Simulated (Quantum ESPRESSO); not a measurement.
System: Ba2SO (invented, CuAu-ordered zincblende type), space group P-4m2.

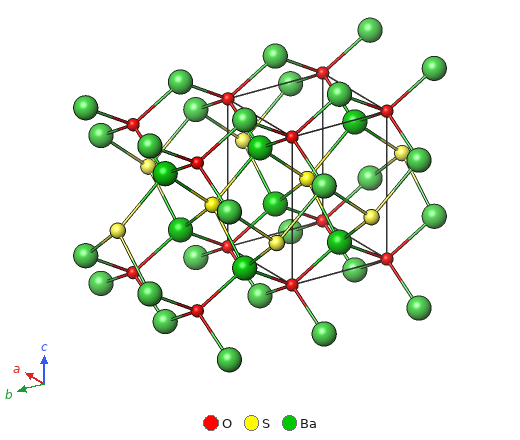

The structure (oxygen red, sulfur yellow, barium green). 1×2×1 cells are drawn. Some periodic images of atoms are drawn too.

```
CELL_PARAMETERS angstrom
4.58431 0.00000 0.00000
0.00000 4.58431 0.00000
0.00000 0.00000 6.47204
ATOMIC_POSITIONS crystal
O 0.00000 0.00000 0.00000
S 0.50000 0.50000 0.50000
Ba 0.00000 0.50000 0.20187
Ba 0.50000 0.00000 0.79813
```

Level of theory: DFT PBE, scalar-relativistic, plane waves, GBRV ultrasoft pseudopotentials, in Quantum ESPRESSO 7.5. Settings: cutoff 45 Ry, 6×6×4 k-mesh, fixed occupations, response threshold 1.00e-16, field response on, q point (0, 0, 0). Semilocal functionals usually give gaps that are too small, and light masses that are too light along with them. Spin–orbit coupling is left out, which can shift and split bands of the heavier elements. The structure was built on a prototype and is not known to exist; its stability against other structures was not tested.

**Question.** Give the ε∞ at this level of theory.

With one main axis (tetragonal system), two principal values must be equal and the third, along that axis, is free. The principal values of the ε∞ are 3.87, 3.87 and 4.06.

ε∞:

```
3.87 0.00 0.00
0.00 3.87 0.00
0.00 0.00 4.06
```

Wall times in the study that this comes from, which may hold more runs than are used here (PBE, Ba2SO, 4 atoms, cutoff 45 Ry), on shared hosts:

| program | run | k-mesh | dense mesh | hardware | runs | wall time |
| --- | --- | --- | --- | --- | --- | --- |
| Quantum ESPRESSO's pw.x | SCF | 4×4×4 | – | 4 MPI ranks of Arm Neoverse V2 | 1 | 18 s |
| Quantum ESPRESSO's pw.x | cell relaxation | 6×6×4 | – | 4 MPI ranks of Arm Neoverse V2 | 1 | 7.6 min |
| Quantum ESPRESSO's pw.x | SCF | 6×6×4 | – | 4 MPI ranks of Arm Neoverse V2 | 1 | 29 s |
| Quantum ESPRESSO's pw.x | states at fixed density | 12×12×10 | 12×12×10 | 4 MPI ranks of Arm Neoverse V2 | 1 | 66 s |
| Quantum ESPRESSO's pw.x | bands at fixed density | – | – | 4 MPI ranks of Arm Neoverse V2 | 8 | 2.4 to 70 s each |
| Quantum ESPRESSO's pw.x | relaxation of atoms | 4×4×4 | – | 4 MPI ranks of Arm Neoverse V2 | 6 | 66 to 93 s each |
| Quantum ESPRESSO's ph.x | phonons by linear response | 6×6×4 | – | 4 MPI ranks of Arm Neoverse V2 | 1 | 11 min |
| Quantum ESPRESSO's dynmat.x | zone-centre modes, IR and Raman | 6×6×4 | – | 1 thread of Arm Neoverse V2 | 3 | 0.47 s each |

Each time is that of one step. Some steps read the files of earlier runs, which need not all be listed here.

[Launcher and loader lines and one remark on files are left out of these logs.]

[Logs are printed without paths, hosts, clocks, repeated set-up lines and the standing remarks that a program may print on its own settings, such as how far it seeks lower states.]

[Hosts, paths, dates, database ids (printed as entryN), source tags and the programs' standing remarks are cut or masked in the printed files.]
